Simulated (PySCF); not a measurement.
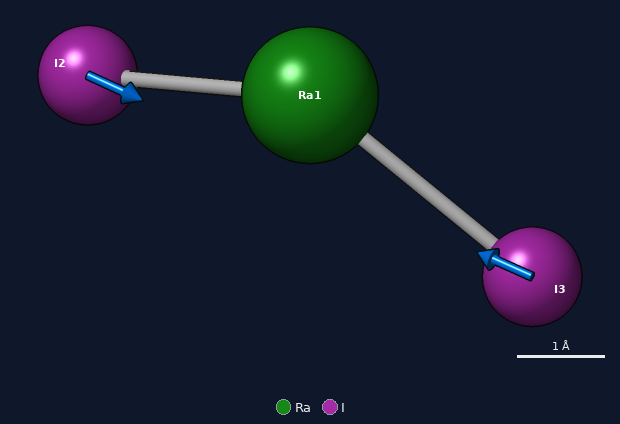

This is a relaxation of RaI2. The starting structure is drawn; blue arrows show the displacements, magnified 10 times. The two geometries are superimposed by the best rigid fit.

The picture is a ball-and-stick view, seen from a free direction.

Theory: RKS PBE0, Ra CRENBL with ECP78, I def2-SVP with ECP28; non-relativistic Hamiltonian with scalar-relativistic core potentials; density fitting in PySCF 2.14.0.

Input
```
mol = gto.M(atom='''
Ra     0.00000     0.00000    -0.71334
I      3.01350    -0.00000     0.63526
I     -3.01350     0.00000     0.63526''',
    basis={'Ra': 'CRENBL', 'I': 'def2-SVP'},
    ecp={'Ra': 'CRENBL', 'I': 'def2-SVP'},
    charge=0, spin=0)
mf = dft.RKS(mol, xc='PBE0')
mf.grids.atom_grid = (50, 194)  # f atoms: at least (60, 302), unpruned
mf = mf.density_fit()  # Ra AutoAux, I def2-universal-JKFIT
mf.conv_tol = 1e-08; mf.max_cycle = 55
mf.kernel(dm0)
# quasi-Newton relaxation in Cartesian coordinates to a largest gradient under 0.00045 Eh/bohr, steps kept in the point group
```

Run as
```bash
OMP_NUM_THREADS=2 python run.py
```

**What happened in the run?**

The largest moves after the best rigid fit, 0.077 Å, are those of I2 and I3. Largest moves by element: I 0.077 Å, Ra 0.001 Å. Near-neighbour distances that change, for instance: Ra1–I2 3.302 → 3.232 Å. Over 5 geometry steps the energy falls by 0.64 kcal/mol. The largest force component goes from 0.34 to 0.018 eV/Å.

Cost: the PySCF run behind this (3 atoms in its input) needed 28 s of wall time on 2 threads of Arm Neoverse N1. The host was shared, so the time is rough.
